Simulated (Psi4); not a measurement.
# HF/STO-3G run of C3H8O2 (dimethoxymethane)

Aim: the energy change on altering one bond length of C3H8O2 (dimethoxymethane) at HF/STO-3G, from 2 runs. 

The results are computed with Psi4 1.11.

2 further runs of the same task are left out: 2 that didn't finish.

### 1 The system as given

C3H8O2: 13 atoms, total charge 0, spin state singlet. SMILES: `COCOC`. The coordinates come from a PBE0-D4/def2-TZVP relaxation. This is one conformer, not always the lowest.

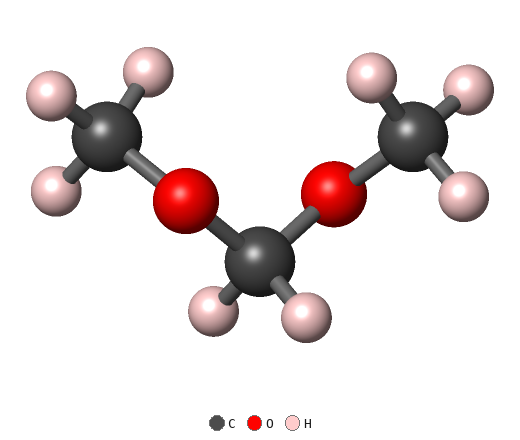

The structure, seen from a chosen angle (carbon dark grey, oxygen red, hydrogen pink).

### 2 The energy at HF/STO-3G

Contents of calc.py:

```python
import psi4

psi4.set_memory('1600 MB')
psi4.set_num_threads(1)
psi4.core.set_output_file('output.dat', False)

geom = psi4.geometry("""
C
O 1 1.408772
C 2 1.39163 1 113.20389
O 3 1.391676 2 113.88931 1 67.392
C 4 1.408785 3 113.2049 2 67.39331
H 1 1.089638 2 107.15955 3 177.58451
H 1 1.098243 6 109.02826 2 120.1526
H 1 1.094533 6 109.31576 7 118.56858
H 3 1.097633 2 110.85912 1 -51.31553
H 3 1.09761 9 110.43136 4 -119.80319
H 5 1.089603 4 107.16446 3 177.56447
H 5 1.098207 11 109.03057 4 120.15706
H 5 1.094538 11 109.31407 12 118.57224
symmetry c1
""")

psi4.set_options(dict(basis='STO-3G', reference='rhf', puream=True, e_convergence=1e-09, d_convergence=1e-08, scf_type='pk'))

E = psi4.energy("scf", molecule=geom)
print(f'scf energy: {E:.10f} Eh')
```

Run with:

```console
python calc.py
```

output.dat, cut to the lines that bear on the results:

```text
[...]
  Running in c1 symmetry.
[...]
  Nuclear repulsion =  199.378650787730464
[...]
  Multiplicity = 1
[...]
  Nalpha       = 21
  Nbeta        = 21
[...]
    Number of basis functions: 33
[...]
   @RHF iter   1:  -264.44983576530791   -3.84045e+00   1.16859e-02 DIIS/ADIIS
[...]
   @RHF iter  10:  -264.55056552001690   -1.13687e-13   2.92909e-09 DIIS
[...]
    Orbital Energies [Eh]
    ---------------------
    Doubly Occupied:
       1A    -20.269866     2A    -20.269788     3A    -11.146545
       4A    -11.092281     5A    -11.092270     6A     -1.357301
       7A     -1.280853     8A     -0.933879     9A     -0.887401
      10A     -0.794441    11A     -0.646606    12A     -0.634519
      13A     -0.607140    14A     -0.567036    15A     -0.561924
      16A     -0.511435    17A     -0.489275    18A     -0.445134
      19A     -0.374670    20A     -0.342751    21A     -0.342012
[...]
  @RHF Final Energy:  -264.55056552001690
   => Energetics <=
    Nuclear Repulsion Energy =            199.3786507877304643
    One-Electron Energy =                -758.5641785589582469
    Two-Electron Energy =                 294.6349622512108226
    Total Energy =                       -264.5505655200169031
[...]
 Multipole Moments:
 ------------------------------------------------------------------------------------
     Multipole            Electronic (a.u.)      Nuclear  (a.u.)        Total (a.u.)
 ------------------------------------------------------------------------------------
 L = 1.  Multiply by 2.5417464519 to convert [e a0] to [Debye]
 Dipole X            :         -1.0967156            1.1251313            0.0284157
 Dipole Y            :         -0.5305550            0.5443288            0.0137738
 Dipole Z            :          0.7244918           -0.7432791           -0.0187873
 Magnitude           :                                                    0.0367442
[...]
```

Standard output:

```text
scf energy: -264.5505655200 Eh
```

Wall time 2.4 s (1 thread of Intel Xeon Platinum 8259CL at 2.50GHz (Skylake/Cascade Lake), shared host); peak memory 0.18 GiB.

### 3 The distorted shape: energy and forces at HF/STO-3G

Contents of input.inp:

```
memory 1.6 GB

molecule {
  0 1
  C
  O 1 R2
  C 2 R3 1 A3
  O 3 R4 2 A4 1 D4
  C 4 R5 3 A5 2 D5
  H 1 R6 2 A6 3 D6
  H 1 R7 6 A7 2 D7
  H 1 R8 6 A8 7 D8
  H 3 R9 2 A9 1 D9
  H 3 R10 9 A10 4 D10
  H 5 R11 4 A11 3 D11
  H 5 R12 11 A12 4 D12
  H 5 R13 11 A13 12 D13

  R2 = 1.408772
  R3 = 1.39163
  A3 = 113.20389
  R4 = 1.391676
  A4 = 113.88931
  D4 = 67.392
  R5 = 1.408785
  A5 = 113.2049
  D5 = 67.39331
  R6 = 1.089638
  A6 = 107.15955
  D6 = 177.58451
  R7 = 1.098243
  A7 = 109.02826
  D7 = 120.1526
  R8 = 1.094533
  A8 = 109.31576
  D8 = 118.56858
  R9 = 1.097633
  A9 = 110.85912
  D9 = -51.31553
  R10 = 2.4147
  A10 = 110.43137
  D10 = -119.8032
  R11 = 1.089603
  A11 = 107.16446
  D11 = 177.56447
  R12 = 1.098207
  A12 = 109.03057
  D12 = 120.15706
  R13 = 1.094538
  A13 = 109.31407
  D13 = 118.57224
  units angstrom
  symmetry c1
}

set basis STO-3G
set puream true
set e_convergence 1e-09
set d_convergence 1e-08
set scf_type pk

E, wfn = gradient("scf", return_wfn=True)
oeprop(wfn, "MAYER_INDICES", "WIBERG_LOWDIN_INDICES", "DIPOLE")
print_variables()
```

Run with:

```console
psi4 input.inp input.out -n 1
```

input.out, cut to the lines that bear on the results:

```text
[...]
  Running in c1 symmetry.
[...]
  Nuclear repulsion =  195.453968564537320
[...]
  Multiplicity = 1
[...]
  Nalpha       = 21
  Nbeta        = 21
[...]
    Number of basis functions: 33
[...]
   @RHF iter   1:  -264.03639893522768   -3.72197e+00   1.43524e-02 DIIS/ADIIS
[...]
   @RHF iter  12:  -264.25215663539598   -2.16005e-12   6.21746e-09 DIIS
[...]
  @RHF Final Energy:  -264.25215663539598
   => Energetics <=
    Nuclear Repulsion Energy =            195.4539685645373197
    One-Electron Energy =                -750.1641727585758872
    Two-Electron Energy =                 290.4580475586426473
    Total Energy =                       -264.2521566353959770
[...]
  -Total Gradient:
     Atom            X                  Y                   Z
    ------   -----------------  -----------------  -----------------
       1        0.005781749203     0.009294688264     0.024083893211
       2       -0.003952692212    -0.024742020736    -0.045174141895
       3        0.010162095868    -0.001272480579    -0.049505760017
       4        0.017280953606     0.012975476503    -0.006951296488
       5       -0.019098616788    -0.010874274552    -0.011618601380
       6       -0.000266056831    -0.001646382050     0.001539287635
       7       -0.002516464969    -0.001759347232     0.002682063798
       8        0.000069769111    -0.000372823744     0.002311479831
       9        0.013321719282     0.006972061157    -0.010468279716
      10       -0.016354252592     0.012592726864     0.092962298570
      11       -0.002725488876    -0.000017391960     0.000221510671
      12       -0.000369331397    -0.000875748847     0.001049330216
[...]
 Multipole Moments:
 ------------------------------------------------------------------------------------
     Multipole            Electronic (a.u.)      Nuclear  (a.u.)        Total (a.u.)
 ------------------------------------------------------------------------------------
 L = 1.  Multiply by 2.5417464519 to convert [e a0] to [Debye]
 Dipole X            :         -0.6485320            0.9558974            0.3073653
 Dipole Y            :         -0.7195345            0.6879008           -0.0316337
 Dipole Z            :         -0.9265430            0.3378427           -0.5887003
 Magnitude           :                                                    0.6648625
[...]
```

Run time: 2.9 s. Hardware: 1 thread of Intel Xeon Platinum 8259CL at 2.50GHz (Skylake/Cascade Lake), shared host; peak memory 0.19 GiB.

### 4 Results

Level: HF/STO-3G.

| quantity | value |
| --- | --- |
| first shape: total energy | -264.55057 Eh |
| first shape: dipole moment | 0.09 D |
| first shape: HOMO energy | -9.31 eV |
| first shape: LUMO energy | 15.22 eV |
| first shape: HOMO–LUMO gap | 24.52 eV |
| distorted shape: total energy | -264.25216 Eh |
| distorted shape: dipole moment | 1.69 D |
| distorted shape: HOMO energy | -5.64 eV |
| distorted shape: LUMO energy | 3.42 eV |
| distorted shape: HOMO–LUMO gap | 9.06 eV |
| distorted shape: largest force on an atom | 4.897 eV/Å |
| energy change with the C3–H10 bond stretched from 1.098 to 2.415 Å | 8.120 eV |

**Reading.** One bond (distorted shape) is far stretched, which a spin-restricted single reference describes badly; a broken-symmetry solution may lie lower. With the C3–H10 bond stretched from 1.098 to 2.415 Å the energy rises by 8.12 eV (187 kcal/mol). The first shape isn't relaxed at this level, so the change isn't measured from a minimum. A restricted reference can't describe the breaking bond well at this length. The minimal basis adds a large error of its own.
